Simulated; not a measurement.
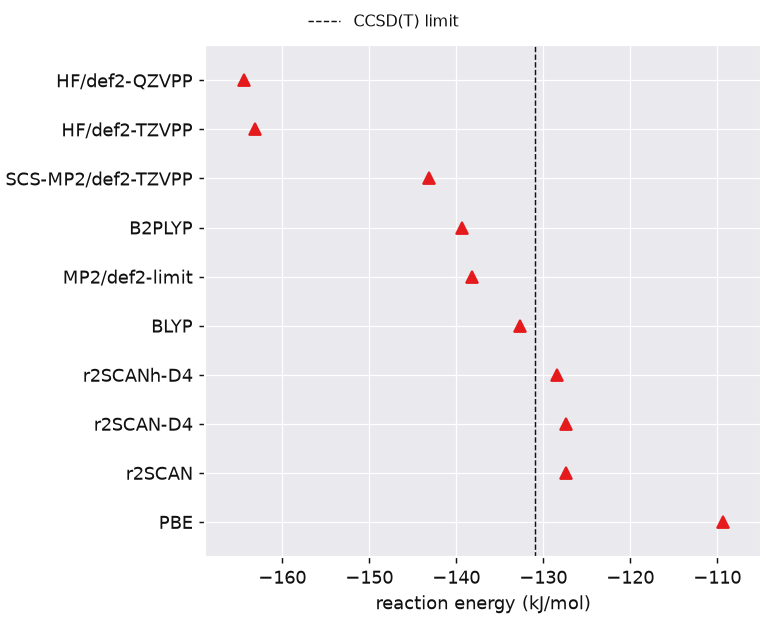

Electronic reaction energy of CH₅AlBCl ([AlH2][BH]CCl) + CH₄AlN ([CH2]1[NH][AlH]1) → CH₅Al₂N ([AlH2][N]1[CH2][AlH]1) + CH₄BCl (BCCl) (SMILES in brackets) at several levels (functionals in def2-TZVPP unless a basis is named), isolated molecules at PBE0-D4 triple-zeta geometries, minima by their frequencies, no zero-point or thermal terms. The line is frozen-core CCSD(T) at the basis limit (MP2 extrapolated from triple and quadruple zeta, plus CCSD(T) less MP2 in a smaller set). B2PLYP holds a correlation term that converges slowly with the basis, so part of the distance to the limit is basis error. No dispersion term is added to B2PLYP, BLYP, r2SCAN and PBE. The distance of SCS-MP2/def2-TZVPP to the limit includes basis error.

Which level comes closest to the line (CCSD(T) limit), and which misses most?

Answer. Closest BLYP (−132.7 kJ/mol), against −130.9 kJ/mol; farthest HF/def2-QZVPP (−164.4 kJ/mol).

What range do the values span, the line included?

Answer. From −164.4 kJ/mol (HF/def2-QZVPP) to −109.4 kJ/mol (PBE).

Caveats: one conformer of each flexible molecule.
